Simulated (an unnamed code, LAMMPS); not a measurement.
# Glassy ZnIn2Ga2O7 (108 atoms) in motion, part 2 of 3

Wanted: a short trajectory of glassy ZnIn2Ga2O7 (108 atoms) with its pair distributions.

unnamed code; Kohn-Sham DFT, PBE, PAW (set soft_2), plane waves.

The cell: 18 Ga, 18 In, 63 O and 9 Zn. The quench rate of 10 K/ps far exceeds what a furnace or splat quench reaches. The starting topology of bonds comes from the classical model. The Brillouin zone is sampled at Γ only, in a cell whose shortest periodic width is 11 Å.

So far. Step 3 (Single point at the start): Neighbours are counted within 2.50 Å (O-Ga), 2.77 Å (O-In), 2.50 Å (O-Zn).

## Step 4: Dynamics started at 900 K

Without a thermostat the total energy must stay constant, which tests forces and time step. The time step is 1.0 fs.

input.yaml reads:

```yaml
crystal:
  lattice:
    - [10.88286, 0.0, 0.0]
    - [0.0, 10.88286, 0.0]
    - [0.0, 0.0, 10.88286]
  atoms:
    [... the 108 atom lines of step 3 ...]
kpoints:
  mp_grid: { grid: [1, 1, 1] }
hamiltonian:
  xc: pbe
scf:
  occupations: { method: fermi_dirac, width: 0.025 }
output:
  forces: true
md:
  timestep: 1.0
  n_steps: 82
  ensemble: nve
  temperature: 900
  initial_velocities: maxwell_boltzmann
  seed: 3189
```

The run is started by

```sh
dft run input.yaml --threads 4 --pin off --max-ram 8192MiB --backend cpu --events-out ev --progress --plain --runs-dir out
```

Numbers of over 12 decimals in the logs are rounded to 6 here.

The log of the run:

```text
Warning: md: disabling space-group detection — thermal motion breaks the input geometry's symmetry, so no spatial operation reduces the k-mesh or symmetrises the density; time reversal is kept, so that k and −k are solved as one point where they differ and the mesh holds both, and exact exchange and, on two spinor components, a DFT+U term hold to it where the run has them: [...]
[...]
Crystal: 108 atoms, lattice volume = 1288.929 Å³
Basis set: ecut = 420 eV, 25269 PW (Γ), exchange–correlation on 150×150×150 points (8 copies of the dense FFT grid, shifted against one another)
Bands: 585, of which v1, the nominal top of the filled ones, is band 477 counted from 1 (476 counted from 0)
Symmetry: 1 space group operations
k-points: 1
[...]
SCF iter   1: F=—  HF=-234470.358691 eV  |F-HF|=—  |Δ(HF+E_count)|=         —  Δρ=2.72e-3  dr2=1.53e-1  ethr=1.77e-3  ⟨swp⟩=6.0  Hψ=2223  notcnv=0  defer=4
[...]
SCF iter  11: F=-234470.327966 eV  HF=-234470.327966 eV  |F-HF|=8.73e-11  |Δ(HF+E_count)|=   9.52e-8  Δρ=1.47e-6  dr2=2.93e-8  ethr=1.05e-11  ⟨swp⟩=4.0  Hψ=1702  notcnv=0
SCF 1 converged in 11 iterations: F = -234470.327966 eV  dr2 = 2.93e-8
[...]
md step     0: t =     0.00 fs  T =   900.0 K  F+E_penalty+E_count = -234470.32796609 eV  E_kin = 12.447738 eV  conserved = -234457.88022819 eV  (11 SCF iters)
[... from here on, the SCF cycles and remarks between the steps are left out ...]
md step     1: t =     1.00 fs  T =   904.6 K  F+E_penalty+E_count = -234470.39167338 eV  E_kin = 12.511492 eV  conserved = -234457.88018125 eV  (9 SCF iters)
md step     2: t =     2.00 fs  T =   906.2 K  F+E_penalty+E_count = -234470.41416664 eV  E_kin = 12.534086 eV  conserved = -234457.88008027 eV  (9 SCF iters)
md step     3: t =     3.00 fs  T =   905.0 K  F+E_penalty+E_count = -234470.39703176 eV  E_kin = 12.517091 eV  conserved = -234457.87994117 eV  (9 SCF iters)
md step     4: t =     4.00 fs  T =   901.1 K  F+E_penalty+E_count = -234470.34251482 eV  E_kin = 12.462735 eV  conserved = -234457.87978000 eV  (9 SCF iters)
md step     5: t =     5.00 fs  T =   894.6 K  F+E_penalty+E_count = -234470.25327581 eV  E_kin = 12.373664 eV  conserved = -234457.87961138 eV  (4 SCF iters)
md step     6: t =     6.00 fs  T =   885.9 K  F+E_penalty+E_count = -234470.13217506 eV  E_kin = 12.252731 eV  conserved = -234457.87944394 eV  (3 SCF iters)
md step     7: t =     7.00 fs  T =   875.1 K  F+E_penalty+E_count = -234469.98210730 eV  E_kin = 12.102824 eV  conserved = -234457.87928315 eV  (3 SCF iters)
md step     8: t =     8.00 fs  T =   862.3 K  F+E_penalty+E_count = -234469.80589199 eV  E_kin = 11.926755 eV  conserved = -234457.87913707 eV  (3 SCF iters)
md step     9: t =     9.00 fs  T =   847.9 K  F+E_penalty+E_count = -234469.60622625 eV  E_kin = 11.727224 eV  conserved = -234457.87900224 eV  (4 SCF iters)
md step    10: t =    10.00 fs  T =   832.0 K  F+E_penalty+E_count = -234469.38570547 eV  E_kin = 11.506837 eV  conserved = -234457.87886800 eV  (9 SCF iters)
md step    11: t =    11.00 fs  T =   814.7 K  F+E_penalty+E_count = -234469.14691488 eV  E_kin = 11.268187 eV  conserved = -234457.87872819 eV  (4 SCF iters)
md step    12: t =    12.00 fs  T =   796.3 K  F+E_penalty+E_count = -234468.89258959 eV  E_kin = 11.014025 eV  conserved = -234457.87856423 eV  (3 SCF iters)
md step    13: t =    13.00 fs  T =   777.1 K  F+E_penalty+E_count = -234468.62582596 eV  E_kin = 10.747467 eV  conserved = -234457.87835908 eV  (4 SCF iters)
md step    14: t =    14.00 fs  T =   757.2 K  F+E_penalty+E_count = -234468.35030943 eV  E_kin = 10.472205 eV  conserved = -234457.87810416 eV  (3 SCF iters)
md step    15: t =    15.00 fs  T =   737.0 K  F+E_penalty+E_count = -234468.07050281 eV  E_kin = 10.192714 eV  conserved = -234457.87778842 eV  (3 SCF iters)
md step    16: t =    16.00 fs  T =   716.8 K  F+E_penalty+E_count = -234467.79173025 eV  E_kin = 9.914317 eV  conserved = -234457.87741297 eV  (3 SCF iters)
md step    17: t =    17.00 fs  T =   697.2 K  F+E_penalty+E_count = -234467.52009979 eV  E_kin = 9.643103 eV  conserved = -234457.87699693 eV  (4 SCF iters)
md step    18: t =    18.00 fs  T =   678.6 K  F+E_penalty+E_count = -234467.26223515 eV  E_kin = 9.385667 eV  conserved = -234457.87656851 eV  (3 SCF iters)
md step    19: t =    19.00 fs  T =   661.5 K  F+E_penalty+E_count = -234467.02483825 eV  E_kin = 9.148676 eV  conserved = -234457.87616262 eV  (4 SCF iters)
md step    20: t =    20.00 fs  T =   646.3 K  F+E_penalty+E_count = -234466.81414835 eV  E_kin = 8.938334 eV  conserved = -234457.87581417 eV  (9 SCF iters)
md step    21: t =    21.00 fs  T =   633.4 K  F+E_penalty+E_count = -234466.63539900 eV  E_kin = 8.759843 eV  conserved = -234457.87555561 eV  (4 SCF iters)
md step    22: t =    22.00 fs  T =   623.0 K  F+E_penalty+E_count = -234466.49237566 eV  E_kin = 8.616971 eV  conserved = -234457.87540418 eV  (3 SCF iters)
md step    23: t =    23.00 fs  T =   615.4 K  F+E_penalty+E_count = -234466.38714555 eV  E_kin = 8.511783 eV  conserved = -234457.87536222 eV  (4 SCF iters)
[...]
md step    75: t =    75.00 fs  T =   638.4 K  F+E_penalty+E_count = -234466.70588317 eV  E_kin = 8.829308 eV  conserved = -234457.87657528 eV  (3 SCF iters)
md step    76: t =    76.00 fs  T =   637.2 K  F+E_penalty+E_count = -234466.69045042 eV  E_kin = 8.813614 eV  conserved = -234457.87683604 eV  (4 SCF iters)
md step    77: t =    77.00 fs  T =   636.9 K  F+E_penalty+E_count = -234466.68614597 eV  E_kin = 8.808988 eV  conserved = -234457.87715777 eV  (3 SCF iters)
md step    78: t =    78.00 fs  T =   637.0 K  F+E_penalty+E_count = -234466.68816719 eV  E_kin = 8.810668 eV  conserved = -234457.87749883 eV  (3 SCF iters)
md step    79: t =    79.00 fs  T =   637.2 K  F+E_penalty+E_count = -234466.69138103 eV  E_kin = 8.813561 eV  conserved = -234457.87781973 eV  (3 SCF iters)
md step    80: t =    80.00 fs  T =   637.2 K  F+E_penalty+E_count = -234466.69095316 eV  E_kin = 8.812869 eV  conserved = -234457.87808425 eV  (9 SCF iters)
md step    81: t =    81.00 fs  T =   636.6 K  F+E_penalty+E_count = -234466.68289544 eV  E_kin = 8.804628 eV  conserved = -234457.87826752 eV  (4 SCF iters)
md step    82: t =    82.00 fs  T =   635.3 K  F+E_penalty+E_count = -234466.66448195 eV  E_kin = 8.786129 eV  conserved = -234457.87835249 eV  (9 SCF iters)
SCF converged after 9 iterations
Free energy (F): -234466.664482 eV
[...]
Internal energy: -234466.664411 eV  (E = F + TS)
E sigma→0 (E₀):  -234466.664447 eV
Entropy (-TS):   -0.000071 eV (-0.001 meV/atom)
Fermi energy:    8.938242 eV
[...]
--- Forces (eV/Å), atoms counted from 1 ---
  atom   1  Ga     0.18645415     0.47778245    -0.23501841
  atom   2  Ga     1.03818444     0.90875217     1.55855482
  atom   3  Ga    -0.03017096    -1.44294552    -0.32233662
  atom   4  Ga    -0.43610090    -0.45939383     0.61811500
  atom   5  Ga     0.53648768    -1.92739530     1.27808321
  atom   6  Ga    -1.47070786     0.24566067     0.81437721
  atom   7  Ga    -1.99566164    -1.83991984    -1.26759672
  atom   8  Ga    -0.99536293    -1.66282375    -1.45995289
  atom   9  Ga     0.41370121    -0.73213045    -0.55843851
  atom  10  Ga    -1.91861513     1.68137610     0.19335263
  atom  11  Ga     1.07828640     1.23851551    -1.51313143
  atom  12  Ga    -0.34737048     0.20243283     0.92537542
  atom  13  Ga     0.69208010     0.74506979    -0.64914211
  atom  14  Ga    -0.06438136     2.16165149    -0.96504129
[...]
atom 107  Zn    -0.04629721    -0.38194390    -0.94296283
  atom 108  Zn    -0.34239377    -1.22956654     0.24992299
  max |Σ_I F_I| component: 2.61e-5 eV/Å
--- MD trajectory: 82 steps, t = 0.0 → 82.0 fs ---
  final state: T = 635.3 K   F+E_penalty+E_count = -234466.66448195 eV   E_kin = 8.786129 eV
  conserved energy: peak-to-peak 4.866e-3 eV (4.506e-5 eV/atom) over 82.0 fs
```

Elapsed: 20 min, on 4 threads of Arm Neoverse V2, shared host; peak memory 2.4 GiB.

The program notes that it switched symmetry off.

The trajectory, sampled:

```
time (fs)  T (K)  potential (meV/atom)  conserved (meV/atom)
      0.0    900                   0.0                  0.00
      5.0    895                   0.7                  0.01
     11.0    815                  10.9                  0.01
     16.0    717                  23.5                  0.03
     22.0    623                  35.5                  0.04
     27.0    611                  37.1                  0.04
     33.0    650                  32.1                  0.02
     38.0    678                  28.4                  0.02
     44.0    680                  28.2                  0.02
     49.0    665                  30.1                  0.03
     55.0    664                  30.2                  0.04
     60.0    688                  27.2                  0.02
     66.0    688                  27.2                  0.01
     71.0    655                  31.5                  0.03
     77.0    637                  33.7                  0.03
     82.0    635                  33.9                  0.02
```

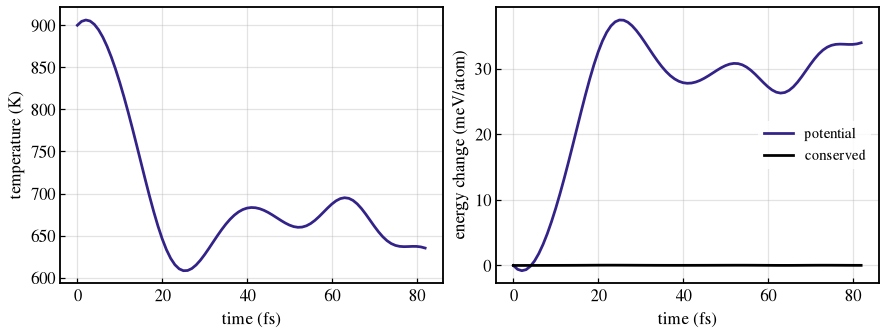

Temperature and energies against time.

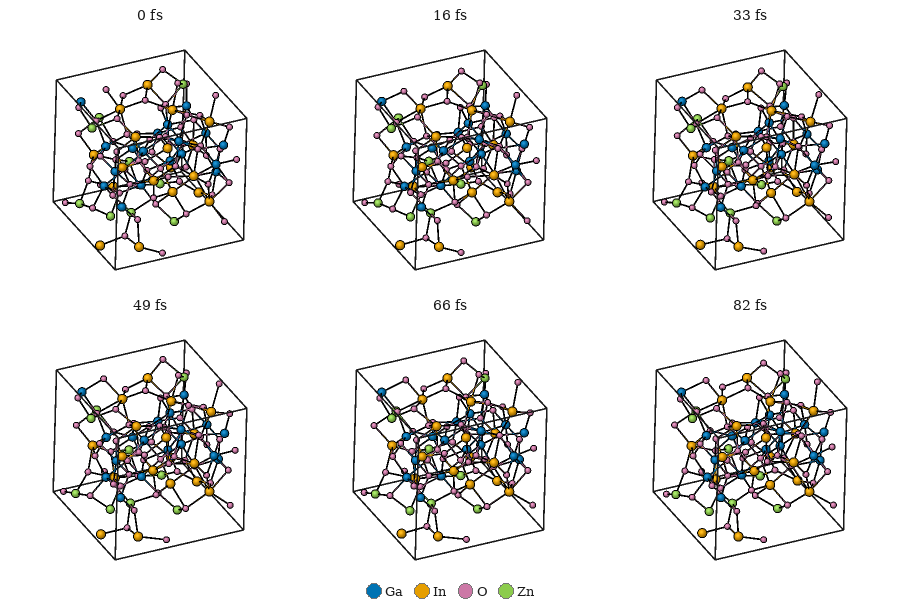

6 frames of the run.

Mean square displacement from the first frame to the last: Ga 0.049 Å², In 0.056 Å², O 0.087 Å², Zn 0.13 Å².

Mean square displacement against time lag:

```
time lag (fs)  Ga (Å²)  In (Å²)   O (Å²)  Zn (Å²)
          1.0   2.5e-5   1.5e-5   1.1e-4   3.2e-5
          4.0   4.0e-4   2.4e-4  0.00166   5.1e-4
          7.0  0.00120   7.3e-4  0.00497  0.00155
         12.0  0.00339  0.00214   0.0136  0.00451
         16.0  0.00580  0.00376   0.0225  0.00791
         19.0  0.00792  0.00524   0.0296   0.0110
         22.0   0.0103  0.00693   0.0367   0.0146
         26.0   0.0136  0.00948   0.0456   0.0200
         29.0   0.0162   0.0116   0.0516   0.0246
         34.0   0.0205   0.0154   0.0597   0.0330
         37.0   0.0230   0.0178   0.0634   0.0384
         41.0   0.0262   0.0212   0.0671   0.0461
```

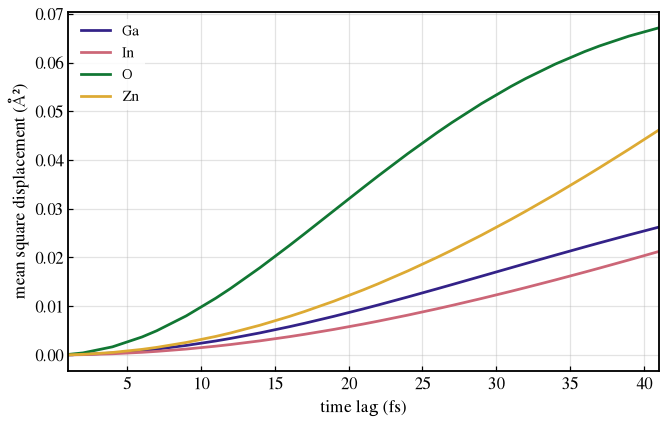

Mean square displacement, plotted against time lag.

Over the second half of 82 fs the temperature averages 666 K, falling from about 675 to 638 K (means over the first and last quarter of that half). The conserved energy stays within 0.045 meV/atom, peak to peak. From first frame to last Zn has the largest mean square displacement, 0.13 Å² at the end; the farthest move is 0.88 Å. The mean temperature of 666 K lies well off the 900 K of the input: without a thermostat, part of the starting kinetic energy flows into potential energy (about half from a start near a minimum). The run spans 0.08 ps, too short for its means to be equilibrium values.

## Step 5: Distances and neighbours late in the run

The g(r) is a mean over the second half; what follows it is taken at the last frame.

Bonds before and after, by the cutoffs listed below:

```
pair  bonds before  bonds after  mean before (Å)  mean after (Å)  spread before (Å)  spread after (Å)
O-Ga           105          100            2.040           1.997              0.139             0.139
O-In            99           99            2.141           2.211              0.136             0.147
```

Density 6.34 g/cm³, 11.93 Å³ an atom.

Mean of 15 frames. g(r), total and by pair (bins of 0.2 Å):

```
r (Å)  total   O-O  O-Ga  O-In  O-Zn  Ga-Ga  Ga-In
 1.70   0.05  0.00  0.24  0.00  0.08   0.00   0.00
 1.90   1.73  0.00  6.47  0.47  3.90   0.00   0.00
 2.10   2.06  0.00  3.87  5.28  2.96   0.00   0.00
 2.30   0.83  0.02  0.71  3.12  0.88   0.00   0.00
 2.50   0.45  0.64  0.37  0.43  0.80   0.00   0.00
 2.70   0.98  2.41  0.13  0.13  0.44   1.52   0.11
 2.90   1.40  2.78  0.09  0.30  0.35   5.31   0.92
 3.10   1.13  1.81  0.34  0.38  0.35   2.42   2.17
 3.30   1.10  1.15  0.73  0.54  0.97   1.95   1.81
 3.50   0.93  0.84  0.86  0.56  0.61   1.50   1.93
 3.70   1.01  0.65  1.02  0.86  1.20   1.98   1.77
 3.90   0.98  0.73  1.21  1.14  0.95   1.51   1.09
 4.10   0.91  0.79  1.14  0.92  0.96   1.10   0.61
 4.30   0.92  0.69  1.65  1.12  1.03   0.34   0.07
 4.50   0.99  0.64  1.73  1.24  1.27   0.30   0.30
 4.70   1.14  0.86  1.49  1.69  1.34   0.25   0.56
 4.90   1.00  1.04  0.98  1.25  1.32   0.41   0.75
 5.10   1.02  1.15  0.77  1.15  0.91   1.04   1.27
 5.30   0.99  1.31  0.65  0.87  0.74   1.01   0.81
```

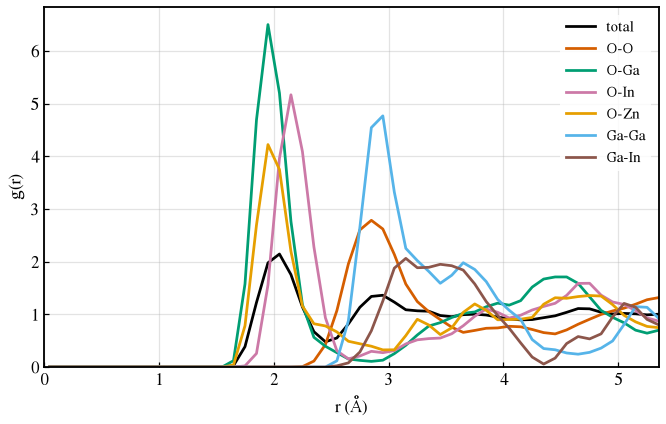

Pair distribution functions, lightly smoothed.

Bonds by pair of elements; cutoffs follow the first minimum of g(r), held within bounds set by covalent radii, and pairs that aren't listed don't count as bonded:

```
pair A-B  cutoff (Å)  bonds  mean length (Å)  spread (Å)  shortest (Å)  B about A  A about B
    O-Ga         2.5    100             2.00       0.139          1.79       1.59       5.56
    O-In        2.68     99             2.21       0.147          1.94       1.57        5.5
    O-Zn         2.5     38             2.05       0.184          1.81      0.603       4.22
```

The cutoff for O-Zn falls short of the minimum of g(r), so counts run low and odd coordinations can be artefacts.

How many atoms have how many bonded neighbours:

```
element  mean   3   4   5   6  7
     Ga  5.56   0   1   6  11  0
     In   5.5   0   0  10   7  1
      O  3.76  16  46   1   0  0
     Zn  4.22   3   1   5   0  0
```

Bond angles (no mean is given where the spread exceeds 20°):

```
  angle  count  mean (°)  spread (°)
 O-Ga-O    231         -           -
 O-In-O    226         -           -
Ga-O-In    100       110        18.9
Ga-O-Ga     76         -           -
 O-Zn-O     65         -           -
```

Oxygen atoms by the number of network formers (Si, P, Ge, B, Al, As, Ga) bound to them:

```
network formers bound to O  O atoms  per cent
                         0       14      22.2
                         1       19      30.2
                         2       13      20.6
                         3       13      20.6
                         4        4       6.3
```

Network units: each former by its oxygen neighbours and how many of them bridge to another former:

```
former  O neighbours  bridging O  atoms
    Ga             4           2      1
    Ga             5           4      4
    Ga             5           5      2
    Ga             6           2      1
    Ga             6           4      2
    Ga             6           5      5
    Ga             6           6      3
```

Bond length by coordination (bonds to H left out):

```
element  coordination  atoms  mean bond length (Å)
     Ga             4      1                  1.90
     Ga             5      6                  1.96
     Ga             6     11                  2.02
     In             5     10                  2.19
     In             6      7                  2.23
     In             7      1                  2.28
      O             3     16                  2.06
      O             4     46                  2.11
      O             5      1                  2.08
     Zn             3      3                  1.93
     Zn             4      1                  2.00
     Zn             5      5                  2.10
```

First main peaks of g(r), for some of the pairs, lie near 2.8 Å (O-O), 1.9 Å (O-Ga), 2.2 Å (O-In), 2.0 Å (O-Zn) and 2.9 Å (Ga-Ga). Counting bonds to Ga alone, not to In and Zn, 21 % of the oxygens join two of these atoms and 30 % one; 21 % join three; 6 % join four; 22 % join none. The commonest Ga unit has 6 oxygens, 5 of them shared with other formers (5 of 18 atoms).

(Continued in part 3 of 3.)

[Logs are printed without paths, hosts, clocks, repeated set-up lines and the standing remarks that a program may print on its own settings, such as how far it seeks lower states.]

[Hosts, paths, dates, database ids (printed as entryN), source tags and the programs' standing remarks are cut or masked in the printed files.]
